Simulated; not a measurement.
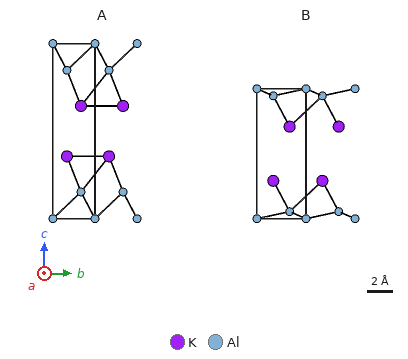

Two geometries of crystalline K2Al3 (a generated structure, set up in P-3m1) (coarse preliminary run), drawn at one scale. One is the start of a relaxation, the other its converged end. The picture is a ball-and-stick view of the cell of the calculation, repeated 1 × 2 × 1 with one cell outlined, seen along the a axis.

The calculation used DFT PBE, scalar-relativistic, plane waves, PAW. (plane-wave cutoff 420 eV; k-point mesh 6 × 6 × 2; occupations gaussian; smearing width 0.1 eV; no spin polarisation; cell and atoms relaxed; force threshold 0.04 eV/Å; at most 70 steps)

### Which one is relaxed?

Structure B is the relaxed one. After 11 accepted moves (13 points after the start) the energy has fallen by 416 meV per atom. Largest force component: 0.86 eV/Å at the start, 0.021 eV/Å at the end. Pressure: −2.81 GPa at the start and 0.18 GPa at the end. The line search rejected the trial step at point 10 of the run. The SCF was repeated once at an unchanged geometry on a basis and grid sized afresh for the cell, which shifted the energy by 5.0 meV per atom at most. The largest moves relative to the cell, 1.02 Å, are those of Al atoms. Largest moves by element: Al 1.02 Å, K 0.67 Å. The volume changes by +0.9 %, with a = b 3.910 → 4.560 Å (+16.6 %), c 14.088 → 10.453 Å (−25.8 %). Among the contacts that change: Al–K 7.168 → 3.623 Å, Al–Al 4.857 → 2.870 Å, K–K 3.910 → 4.560 Å, Al–Al 3.118 → 2.694 Å. New bonds form, among them: Al–K (7.17 → 3.62 Å). Among the angles between lasting bonds that change: Al–K–Al 64.8° → 78.2°, K–Al–K 64.8° → 78.2°. The space group stays P-3m1 (No. 164). Cost: 95 s on 1 thread of Intel(R) Xeon(R) Processor @ 2.50GHz (Skylake/Cascade Lake) (shared host), peak memory 0.43 GiB.
